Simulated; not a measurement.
```sh
dft run in.yaml --threads 2 --pin off --events-out ev --progress --plain --max-ram 4352MiB
```

```yaml
crystal:
  periodic: [false, false, false]
  atoms:
    - {symbol: C, position_ang: [-0.939797, 0.740688, -0.363256]}
    - {symbol: C, position_ang: [-0.668949, -0.260548, 0.250027]}
    - {symbol: O, position_ang: [2.470742, 0.531696, 0.193763]}
    - {symbol: S, position_ang: [-0.178232, -1.605274, 1.131136]}
    - {symbol: H, position_ang: [1.542068, 0.742156, 0.052467]}
    - {symbol: H, position_ang: [-1.202725, 1.624549, -0.895599]}
    - {symbol: H, position_ang: [2.671343, -0.129983, -0.471843]}
    - {symbol: H, position_ang: [-1.285888, -2.334996, 0.900407]}
basis:
  gaussian: {orbitals: def2-TZVPP}
hamiltonian: {xc: {name: B3LYP}, dispersion: d4}
```

Describe the molecule in this file.

Formula C2H4OS. Judged by distances it falls into 2 fragments: C2H2S, H2O. This geometry has C1 symmetry. Coordination: 2 C linear; 1 O bent; 1 S bent.

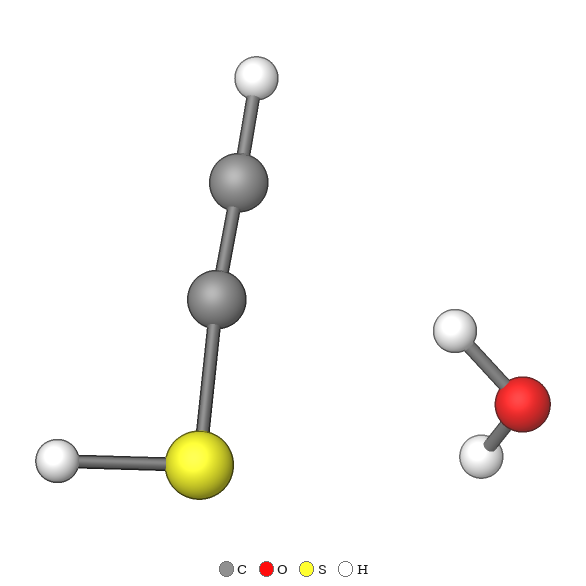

The B3LYP-D4/def2-TZVPP run behind this (8 atoms in its input) took 2.8 s on 2 threads of Arm Neoverse V2. The host was shared, and the program was a development build.
